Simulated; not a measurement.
# 1T-CrO2 monolayer in a perpendicular field

Aim: how the 1T-CrO2 monolayer screens a field along its normal, and what the field does to its bands. A positive field points along +c.

Program: an electronic-structure code. Level of theory: plane-wave DFT, PBE-D3(BJ), built-in PAW. Results are calculated unless marked as measured.

### Step 1. The starting structure

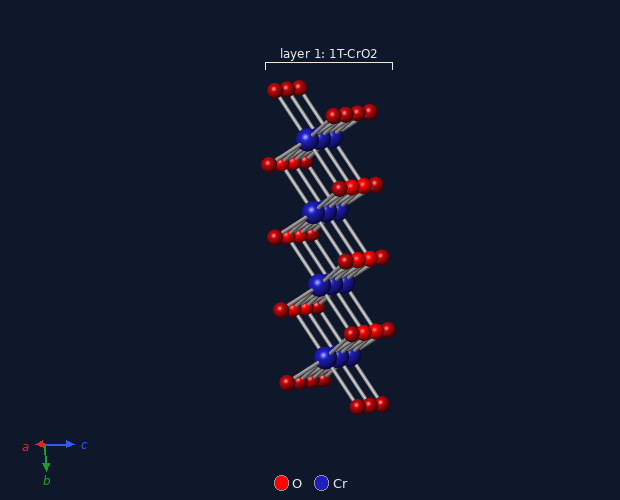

The starting structure, seen from the side, with the c axis across the page (oxygen red, chromium blue). 2×3×1 cells are drawn. Some periodic images of atoms are drawn too.

The cell holds 3 atoms: 2 O and 1 Cr. Cell: a = 2.784 Å, b = 2.784 Å, c = 20.141 Å, α = 90.0°, β = 90.0°, γ = 120.0°. Vacuum lies along c.

### Step 2. Relaxation

The starting cell is a guess, so the in-plane lattice and the atoms are relaxed first, with the slab cut off from its images along the normal. The program lengthens the vector along the normal by itself, so c and the volume that it reports differ from the typed ones.

input.yaml reads:

```yaml
crystal:
  lattice:
    - [2.783753, 0.0, 0.0]
    - [-1.3918765, 2.4108008159, 0.0]
    - [0.0, 0.0, 20.140717087]
  atoms:
    - { symbol: O, position: [0.6666666667, 0.3333333333, 0.4468559864] }
    - { symbol: Cr, position: [0.0, 0.0, 0.5], spin: 3.0 }
    - { symbol: O, position: [0.3333333333, 0.6666666667, 0.5531440136] }
  periodic: [true, true, false]
magnetization:
  spin_polarized: true
kpoints:
  mp_grid: { grid: [12, 12, 1] }
hamiltonian:
  xc: pbe
  dispersion: d3bj
scf:
  occupations: { method: fermi_dirac, width: 0.05 }
  convergence: { dr2_threshold: 1.0e-09 }
relax:
  f_tol: 0.004
  max_steps: 90
  cell: {}
output:
  write_potential: true
  write_density: true
  volumetric_format: npy
```

Started as:

```
$ dft run input.yaml --threads 2 --pin off --max-ram 3072MiB --backend cpu --events-out ev --progress --plain --runs-dir out
```

Numbers of over 12 decimals in the logs are rounded to 6 here.

The log of the run:

```text
Warning: crystal.periodic: the lattice vector that does not repeat stood 0.000° off the slab's normal, 20.141 Å along it as the deck builds it. The run solves the slab on a vector along the normal, 28.081 Å long, with every atom where it was (on the deck's vector they left 18.00 Å outside them, and the widest stretch free of ions among them is 1.07 Å). A fractional position that the run reports is one of the run's ce [...]
Warning: relax.cell: scf.convergence.dr2_threshold = 1e-9 eV is looser than the 2.03531942234e-10 eV advised for a relaxation that steers and ends on the stress (1e-10 eV for each atom of the cell: 3, times the square of relax.cell.stress_2d_tol = 0.05 N/m over 12.1 Å (the atoms' height at the walk's start and 5 Å past either face), 4.118e-2 GPa, over a crystal's default 0.05). What an SCF threshold leaves in a stress goes as its square root, and in the free energy as the threshold itself, and one threshold admits the most on a small cell: [figures from the program's tests cut] Set scf.convergence.dr2_threshold to 2.03531942234e-10 eV or tighter. [rest of the remark cut]
crystal.periodic: the lattice vector that does not repeat stood 0.000° off the slab's normal, 20.141 Å along it as the deck builds it. The run solves the slab on a vector along the normal, 28.081 Å long, with every atom where it was (on the deck's vector they left 18.00 Å outside them, and the widest stretch free of ions among them is 1.07 Å). A fractional position that the run reports is one of the run's cell, which [...]
Engine: dft, aarch64-unknown-linux-gnu
Pseudopotentials: kind: paw
Pseudopotential: O, paw, valence charge 6, recommended cutoff 420 eV (normal), O.paw
Pseudopotential: Cr, paw, valence charge 14, recommended cutoff 420 eV (normal), Cr.paw
Functional definition: PBE
  parameter kappa = 0.804
  parameter beta = 0.066725
  exchange = pbe_x(kappa = kappa, mu = beta*pi^2/3)
  correlation = pbe_c(beta = beta)
Crystal: 3 atoms, lattice volume = 188.457 Å³
Basis set: ecut = 420 eV, 3705 PW (Γ), exchange–correlation on 40×40×384 points (8 copies of the dense FFT grid, shifted against one another)
Bands: 19, of which v1, the nominal top of the filled ones, is band 13 counted from 1 (12 counted from 0)
Symmetry: 12 space group operations
Space group: P-3m1 (ITA 164), of the structure as read, at distance tolerance 5.7e-5 Å
Magnetic group: BNS 164.85 (UNI 1315), of the structure as read, at distance tolerance 5.7e-5 Å
k-points: 19 of 144
Non-local potential: O, projectors of the file, l = 0: 2, l = 1: 2, l = 2: 1
Non-local potential: Cr, projectors of the file, l = 0: 3, l = 1: 2, l = 2: 3, l = 3: 1
PAW form: soft (Blöchl's): semilocal exchange-correlation on the pseudo side does not see the compensation charge
PAW one-centre angular grid: O, 110 points (default); XC on 64 Gauss nodes
PAW one-centre angular grid: Cr, 590 points (default); XC on 64 Gauss nodes
Initial density: superposition of atomic densities (neutral atoms: chi_scale 0, normalization atom)
Starting moments: Σ|m| = 3 μB on 1 of 3 sites
Initial wavefunctions: pseudopotential atomic-orbital guess
Functional: x = pbe(κ = 0.804, μ = 0.219515), c = pbe(β = 0.066725)
SCF iter   1: F=—  HF=-4517.783271 eV  |F-HF|=—  |Δ(HF+E_count)|=         —  Δρ=6.86e-2 (↑6.86e-2 ↓4.80e-2)  dr2=2.60e1  dr2_m=5.50e-1  M=2.000 μB ∫|m|=2.126 μB  β_m=0.30  ethr=3.10e-3  ⟨swp⟩=11.7  Hψ=5807  notcnv=0
Mixer restart at iter 1: flushing history
preconditioner: auto → LDOS  [metal: Δε(μ)=0.049 eV  Ē_g=13.982 eV  σ=0.050 eV  W_gap=0.24  n_scr=16 (ndim 8)  ℏωp=11.5 eV  f_vac=0.804  D(μ)=2.55/eV (n_scr^D=12)]
spin=Collinear: LDOS preconditioning applied to the charge; magnetization (m = ρ↑ − ρ↓) channel mixes plain (no charge-response kernel on spin).
SCF iter   2: F=—  HF=-4514.769668 eV  |F-HF|=—  |Δ(HF+E_count)|=    3.01e0  Δρ=4.38e-2 (↑4.38e-2 ↓3.39e-2)  dr2=1.23e1  dr2_m=1.85e-1  M=2.000 μB ∫|m|=2.154 μB  β_m=0.58  ethr=3.10e-3  ⟨swp⟩=4.2  Hψ=2205  notcnv=0  defer=37
SCF iter   3: F=—  HF=-4512.982119 eV  |F-HF|=—  |Δ(HF+E_count)|=    1.79e0  Δρ=6.55e-3 (↑6.55e-3 ↓5.53e-3)  dr2=7.21e-2  dr2_m=1.05e-2  M=2.000 μB ∫|m|=2.160 μB  β_m=0.66  ethr=3.10e-3  ⟨swp⟩=4.3  Hψ=2142  notcnv=0  defer=37
SCF iter   4: F=—  HF=-4513.044034 eV  |F-HF|=—  |Δ(HF+E_count)|=         —  Δρ=2.72e-3 (↑2.72e-3 ↓2.17e-3)  dr2=3.78e-2  dr2_m=1.67e-3  M=2.000 μB ∫|m|=2.113 μB  β_m=0.66  ethr=2.77e-4  ⟨swp⟩=4.5  Hψ=2235  notcnv=0  defer=35
SCF iter   5: F=—  HF=-4513.052311 eV  |F-HF|=—  |Δ(HF+E_count)|=   8.28e-3  Δρ=5.29e-4 (↑5.29e-4 ↓4.21e-4)  dr2=2.70e-4  dr2_m=2.60e-4  M=2.000 μB ∫|m|=2.112 μB  β_m=0.68  ethr=1.45e-4  ⟨swp⟩=4.3  Hψ=1828  notcnv=0  defer=35
SCF iter   6: F=—  HF=-4513.053654 eV  |F-HF|=—  |Δ(HF+E_count)|=   1.34e-3  Δρ=2.63e-4 (↑2.63e-4 ↓2.47e-4)  dr2=1.79e-4  dr2_m=6.72e-5  M=2.000 μB ∫|m|=2.107 μB  β_m=0.76  ethr=1.04e-6  ⟨swp⟩=4.2  Hψ=2078  notcnv=0  defer=35
SCF iter   7: F=—  HF=-4513.053809 eV  |F-HF|=—  |Δ(HF+E_count)|=   1.55e-4  Δρ=7.63e-5 (↑5.59e-5 ↓7.63e-5)  dr2=7.53e-6  dr2_m=5.81e-6  M=2.000 μB ∫|m|=2.104 μB  β_m=0.86  ethr=6.88e-7  ⟨swp⟩=2.9  Hψ=1511  notcnv=0  defer=35
SCF iter   8: F=—  HF=-4513.053785 eV  |F-HF|=—  |Δ(HF+E_count)|=   2.40e-5  Δρ=2.47e-5 (↑2.11e-5 ↓2.47e-5)  dr2=2.86e-7  dr2_m=8.43e-7  M=2.000 μB ∫|m|=2.103 μB  β_m=0.93  ethr=2.90e-8  ⟨swp⟩=3.9  Hψ=1796  notcnv=0  defer=35
SCF iter   9: F=—  HF=-4513.053786 eV  |F-HF|=—  |Δ(HF+E_count)|=   9.30e-7  Δρ=6.96e-6 (↑3.88e-6 ↓6.96e-6)  dr2=1.62e-7  dr2_m=2.63e-8  M=2.000 μB ∫|m|=2.103 μB  β_m=0.96  ethr=1.10e-9  ⟨swp⟩=3.1  Hψ=1532  notcnv=0  defer=35
SCF iter  10: F=—  HF=-4513.053786 eV  |F-HF|=—  |Δ(HF+E_count)|=   5.76e-8  Δρ=1.38e-6 (↑1.27e-6 ↓1.38e-6)  dr2=1.49e-9  dr2_m=2.27e-9  M=2.000 μB ∫|m|=2.103 μB  β_m=0.98  ethr=6.23e-10  ⟨swp⟩=2.7  Hψ=1151  notcnv=0  defer=35
SCF iter  11: F=—  HF=-4513.053786 eV  |F-HF|=—  |Δ(HF+E_count)|=   2.72e-8  Δρ=3.91e-7 (↑3.91e-7 ↓2.54e-7)  dr2=5.72e-10  dr2_m=3.01e-11  M=2.000 μB ∫|m|=2.103 μB  β_m=0.90  ethr=5.73e-12  ⟨swp⟩=3.9  Hψ=1724  notcnv=0  defer=35
SCF iter  12: F=-4513.053786 eV  HF=-4513.053786 eV  |F-HF|=9.46e-11  |Δ(HF+E_count)|=  1.66e-10  Δρ=1.11e-7 (↑1.11e-7 ↓6.67e-8)  dr2=1.58e-11  dr2_m=8.21e-12  M=2.000 μB ∫|m|=2.103 μB  ethr=2.20e-12  ⟨swp⟩=7.9  Hψ=4879  notcnv=0
SCF 1 converged in 12 iterations: F = -4513.053786 eV  dr2 = 1.58e-11
  greatest PAW one-centre occupation: 1.000 electrons in one spin orbital (limit 2), on the Cr atom at site 1 (counted from 0), in its partial waves of l = 0
[...]
relax step   6: F+E_penalty+E_count = -4513.24054493 eV  Δ(F+E_penalty+E_count) = -1.689e-2 eV  max|allowed force component| = 1.331e-3 eV/Å  Δτ_max = 0.0000 Å  P = +0.487 N/m  Ω = 200.965 Å³  fix = [c, alpha, beta]  reactions: c +0.000 N/m  stress off target by 4.87e-1 N/m on what of the cell is left free  SCF on the basis re-selected at this cell (its energy is not comparable with the rows above)  (7 SCF iters)
[...]
relax step   7: F+E_penalty+E_count = -4513.24029922 eV  Δ(F+E_penalty+E_count) = +2.457e-4 eV  max|allowed force component| = 1.125e-4 eV/Å  Δτ_max = 0.0034 Å  P = +0.046 N/m  Ω = 201.938 Å³  energy of the carried Pulay correction = -8.157e-4 eV  fix = [c, alpha, beta]  reactions: c +0.000 N/m  (9 SCF iters, accepted)
[...]
relax step   8: F+E_penalty+E_count = -4513.24116909 eV  Δ(F+E_penalty+E_count) = -8.699e-4 eV  max|allowed force component| = 1.741e-4 eV/Å  Δτ_max = 0.0000 Å  P = +0.054 N/m  Ω = 201.938 Å³  fix = [c, alpha, beta]  reactions: c +0.000 N/m  stress off target by 5.38e-2 N/m on what of the cell is left free  SCF on the basis re-selected at this cell (its energy is not comparable with the rows above)  (6 SCF iters)
[...]
relax step   9: F+E_penalty+E_count = -4513.24107888 eV  Δ(F+E_penalty+E_count) = +9.020e-5 eV  max|allowed force component| = 8.251e-6 eV/Å  Δτ_max = 0.0004 Å  P = +0.000 N/m  Ω = 202.057 Å³  energy of the carried Pulay correction = -9.728e-5 eV  fix = [c, alpha, beta]  reactions: c +0.000 N/m  (7 SCF iters, accepted)
iter 1 solved again at ethr=1.17e-7 eV; its pass at ethr=3.10e-3 eV (dr2=3.05e-5 eV) is discarded
SCF iter   1: F=—  HF=-4513.240739 eV  |F-HF|=—  |Δ(HF+E_count)|=         —  Δρ=1.59e-5 (↑1.59e-5 ↓1.08e-5)  dr2=3.15e-8  dr2_m=1.73e-8  M=2.000 μB ∫|m|=2.231 μB  β_m=0.65  ethr=1.17e-7  ⟨swp⟩=6.2  Hψ=9178  notcnv=0
preconditioner: auto → LDOS  [metal: Δε(μ)=0.050 eV  Ē_g=11.709 eV  σ=0.050 eV  W_gap=0.24  n_scr=14 (ndim 8)  ℏωp=11.1 eV  f_vac=0.826  D(μ)=1.64/eV (n_scr^D=10)]
spin=Collinear: LDOS preconditioning applied to the charge; magnetization (m = ρ↑ − ρ↓) channel mixes plain (no charge-response kernel on spin).
SCF iter   2: F=—  HF=-4513.241066 eV  |F-HF|=—  |Δ(HF+E_count)|=   3.27e-4  Δρ=5.56e-6 (↑5.56e-6 ↓3.77e-6)  dr2=4.11e-9  dr2_m=2.11e-9  M=2.000 μB ∫|m|=2.231 μB  β_m=0.63  ethr=1.21e-10  ⟨swp⟩=4.6  Hψ=2170  notcnv=0
SCF iter   3: F=—  HF=-4513.241140 eV  |F-HF|=—  |Δ(HF+E_count)|=   7.38e-5  Δρ=4.43e-7 (↑4.43e-7 ↓2.92e-7)  dr2=1.37e-10  dr2_m=2.20e-11  M=2.000 μB ∫|m|=2.231 μB  β_m=0.65  ethr=1.58e-11  ⟨swp⟩=4.5  Hψ=1885  notcnv=0
iter 4 met the thresholds in force, and the SCF goes on: an eigenvalue changes by 2.06 meV, over its tolerance of 0.05 meV (output.eigenvalues, Limitations)
SCF iter   4: F=-4513.241142 eV  HF=-4513.241142 eV  |F-HF|=9.30e-8  |Δ(HF+E_count)|=   2.15e-6  Δρ=5.16e-8 (↑5.16e-8 ↓4.58e-8)  dr2=1.69e-11  dr2_m=8.26e-13  M=2.000 μB ∫|m|=2.231 μB  β_m=0.72  ethr=1.00e-12  ⟨swp⟩=14.1  Hψ=5750  notcnv=0
SCF iter   5: F=-4513.241142 eV  HF=-4513.241142 eV  |F-HF|=7.91e-11  |Δ(HF+E_count)|=   9.30e-8  Δρ=1.41e-8 (↑1.41e-8 ↓9.70e-9)  dr2=3.98e-13  dr2_m=1.99e-13  M=2.000 μB ∫|m|=2.231 μB  ethr=1.00e-12  ⟨swp⟩=8.9  Hψ=4177  notcnv=0
SCF 10 converged in 5 iterations: F = -4513.241142 eV  dr2 = 3.98e-13
relax step  10: F+E_penalty+E_count = -4513.24114185 eV  Δ(F+E_penalty+E_count) = -6.297e-5 eV  max|allowed force component| = 1.152e-5 eV/Å  Δτ_max = 0.0000 Å  P = +0.001 N/m  Ω = 202.057 Å³  fix = [c, alpha, beta]  reactions: c +0.000 N/m  stress off target by 1.36e-3 N/m on what of the cell is left free  SCF on the basis re-selected at this cell (its energy is not comparable with the rows above)  (5 SCF iters)
basis re-selected at this cell: Δ(F+E_penalty+E_count) = -6.297e-5 eV, ΔP = +0.001 N/m vs the last step (what re-selecting the basis moved, of the pressure what is left beyond the Pulay correction that the steps carried, after the strain that the cell walked since its last selection, with what the two solves' SCF thresholds leave and, on support functions, any second-order correction that the steps lacked; it is no m [...]
WARN: The output density's exchange-correlation potential varies sharply where the density is thin. Do not read a vacuum level from v_tot or v_xc, or from such a field of the output density. On a cell that repeats whose density bears no net charge and no dipole along the vacuum's axis use v_es (v_loc + v_h of the components); under efield.dipole_correction with no amplitude use v_es + v_field, which holds any externa [...]
SCF converged after 5 iterations
an eigenvalue changed by more than its tolerance at an iteration that met the thresholds in force, so the SCF went on 1 time: the last check found none over its tolerance
Magnetization: 2.0000 μB (14.0000 up, 12.0000 down)
Absolute magnetization: 2.2312 μB (∫|ρ↑−ρ↓|, with the PAW one-centre terms)
Spin contamination: 0.0441 ħ² per cell (⟨S²⟩ above its minimum at these occupations)
Per-site moments (μB) at R_I (Å): [(-0.048418, 0.790964), (1.734546, 0.790964), (-0.048418, 0.790964)]
Free energy (F): -4513.241142 eV
Harris-Foulkes:  -4513.241142 eV  (|F-HF|=7.91e-11)
Internal energy: -4513.227256 eV  (E = F + TS)
E sigma→0 (E₀):  -4513.234199 eV
Entropy (-TS):   -0.013886 eV (-4.629 meV/atom)
Fermi energy:    -7.004620 eV
--- Per-component energies (eV) ---
  E_band       = -711.088733
  E_kinetic    = 688.103868
  E_local      = -54141.665513  (includes V_loc(G=0)·N_el)
  E_nonlocal   = 173.345315
  E_hartree    = 26619.641774
  E_xc         = -285.775540
  E_vxc        = -364.473956  (∫ρ·V_xc dr)
  E_paw        = -1508.485968  (= ΣΔE_a)
  E_vpaw       = -305.687493  (= ΣTr[D̂ρ^β])
  E_aug_tail   = 0.005394  (compensation charges beyond the density's cutoff)
  E_ewald      = 23941.918073
  E_disp       = -0.314659  (pairwise vdW)
  E_smearing   = -0.013886  (= −TS)
  E_closure    = -0.000000  (closes the sum)
  Σ components = -4513.241142   (vs F -4513.241142, Δ=0.00e0)
--- Forces (eV/Å), atoms counted from 1 ---
  atom   1  O      0.00000000     0.00000000    -0.00001152
  atom   2  Cr     0.00000000     0.00000000     0.00000000
  atom   3  O     -0.00000000    -0.00000000     0.00001152
  max |Σ_I F_I| component: 1.85e-17 eV/Å
--- 2D stress c σ (N/m, compression-positive) ---
        0.001357      -0.000000      -0.000000
       -0.000000       0.001357       0.000000
       -0.000000       0.000000       0.000000
  P = ½ c Tr σ = 0.0014 N/m
--- Band table (eV; the first three rows and the last of 38) ---
  k-point 0 ↑: bands = [... 9 lower, -9.1096, -8.6660, -8.6660, -8.3129, -8.3129, -6.2931, -3.3045, -3.3045, ... 2 higher]
  k-point 1 ↑: bands = [... 9 lower, -9.3513, -9.1241, -8.9328, -7.9569, -7.8815, -6.2954, -3.5328, -3.3569, ... 2 higher]
  k-point 2 ↑: bands = [... 9 lower, -10.3232, -9.6552, -8.6624, -7.6793, -7.4438, -6.3529, -4.0139, -3.4721, ... 2 higher]
  k-point 18 ↓: bands = [... 9 lower, -10.1311, -10.1311, -9.9611, -5.7090, -4.7416, -4.7416, -3.0235, -3.0235, ... 2 higher]
  the weakly bound empty levels are not read free of the cell's end (no_gap_told)
--- Relaxed structure (7 steps of the walk, 7 accepted, 3 SCFs on fresh bases) ---
  F+E_penalty+E_count = -4513.24114185 eV   max|allowed force component| = 1.152e-5 eV/Å   (the final SCF, on the basis selected at the relaxed cell)
  cell:  # Å, volume = 202.0565 Å³
    - [2.882448, 0.0, 0]
    - [-1.441224, 2.496273, 0]
    - [0, 0, 28.081434]
  atoms:
    - { symbol: O, position: [0.666667, 0.333333, 0.324693] }
    - { symbol: Cr, position: [0, 0, 0.358613] }
    - { symbol: O, position: [0.333333, 0.666667, 0.392532] }
```

Run time: 2.1 min. Hardware: 2 threads of Arm Neoverse N1, shared host; peak memory 0.51 GiB.

The steps of the relaxation:

```
step  energy less that of the first step (eV)  largest force component (eV/Å)  volume (Å³)
   1                                   0.0000                          1.2947       188.46
   2                                  -0.1551                          0.4752       197.93
   3                                  -0.1695                          0.0424       201.20
   4                                  -0.1700                          0.0008       200.75
   5                                  -0.1699                          0.0002       200.97
  6*                                  -0.1868                          0.0013       200.97
   7                                  -0.1865                          0.0001       201.94
  8*                                  -0.1874                          0.0002       201.94
   9                                  -0.1873                          0.0000       202.06
 10*                                  -0.1874                          0.0000       202.06
```

Relaxation steps marked * repeat the geometry before them on a plane-wave basis chosen anew for their cell, so energy and pressure can jump there.

The run keeps the 12 symmetry operations that it works with, so distortions that break them were not tested.

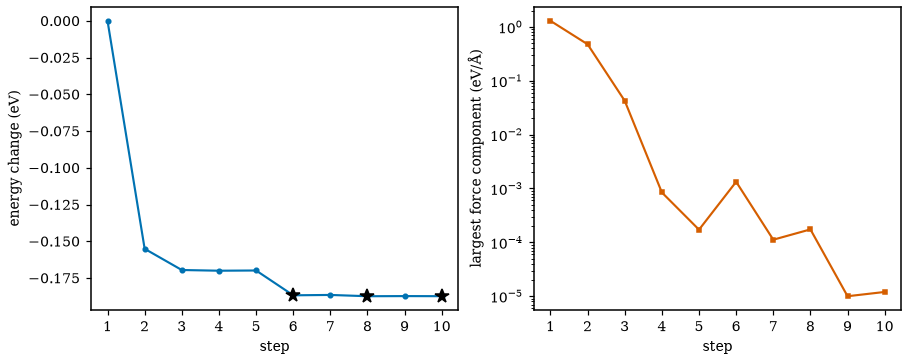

Energy and largest force along the relaxation. Stars mark steps on a basis chosen anew.

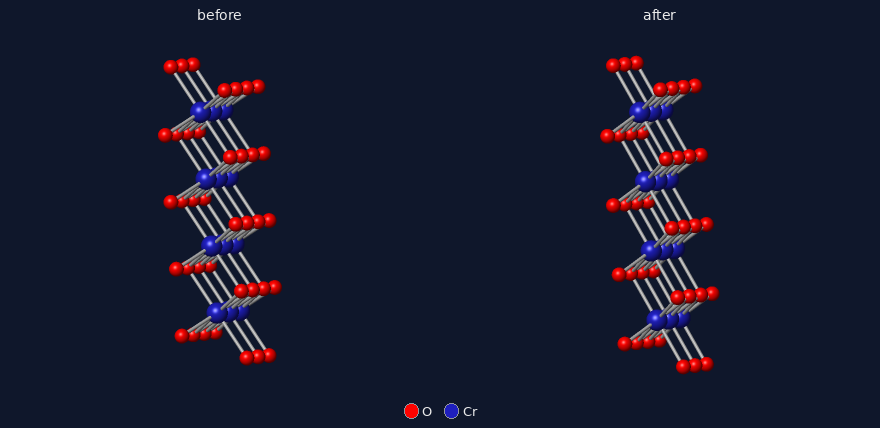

Before and after, at one scale.

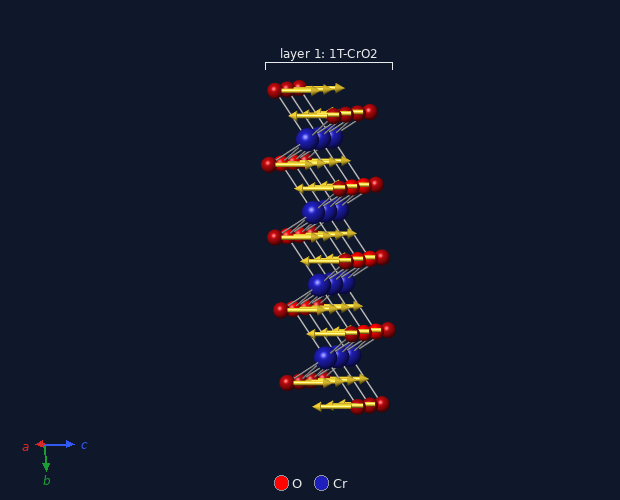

Displacements in the relaxation, exaggerated, measured against the changing cell; the longest in the cell stands for 0.12 Å. 2×3×1 cells are drawn. Some periodic images of atoms are drawn too.

```
cell as run  before  after  change
      a (Å)   2.784  2.882  +3.5 %
      b (Å)   2.784  2.882  +3.5 %
```

The atoms that moved most (Å, along periodic axes as changes of fractional coordinates times the final cell, across vacuum about the mean position):

```
atom     dx     dy      dz  length
  O3  0.000  0.000  -0.118   0.118
  O1  0.000  0.000   0.118   0.118
```

The relaxed structure:

```cif
data_structure
_symmetry_space_group_name_H-M 'P 1'
_symmetry_Int_Tables_number 1
_cell_length_a 2.8824
_cell_length_b 2.8824
_cell_length_c 28.0814
_cell_angle_alpha 90.000
_cell_angle_beta 90.000
_cell_angle_gamma 120.000
_cell_volume 202.06
loop_
_atom_site_label
_atom_site_type_symbol
_atom_site_fract_x
_atom_site_fract_y
_atom_site_fract_z
_atom_site_occupancy
O1 O 0.66667 0.33333 0.32469 1
Cr2 Cr 0.00000 0.00000 0.35861 1
O3 O 0.33333 0.66667 0.39253 1
```

This step gave:

```yaml
energy_at_zero_smearing: -4513.2342 eV
total_moment: 2.000 μB
site_moments: -0.04842, 1.735, -0.04842 μB
```

Site moment by atom:

```
atom  site moment (μB)
  O1             -0.05
 Cr2              1.73
  O3             -0.05
```

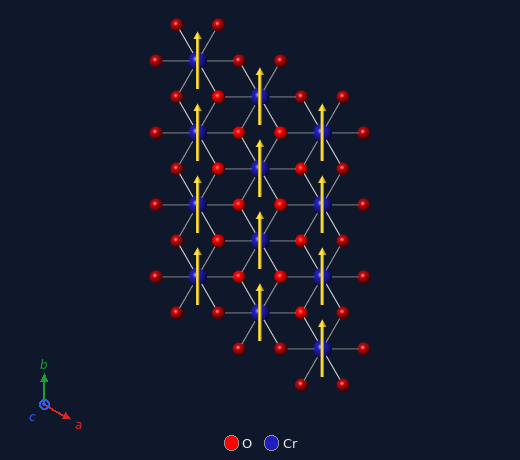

Site moment as arrows, the longest 1.73 μB. Up and down stand for the sign. Arrows give size and sign along the axis of quantisation, drawn up and down the page. 2×3×1 cells are drawn. Some periodic images of atoms are drawn too.

The lattice constant a goes from 2.784 to 2.882 Å.

[end of part 1 of 3]

[Logs are printed without paths, hosts, clocks, repeated set-up lines and the standing remarks that a program may print on its own settings, such as how far it seeks lower states.]

[Hosts, paths, dates, database ids (printed as entryN), source tags and the programs' standing remarks are cut or masked in the printed files.]

[Maps of the electrostatic potential energy from the program leave out the sawtooth potential of an applied field or a dipole correction, so their vacuum need not be flat; planar profiles and work functions include it.]
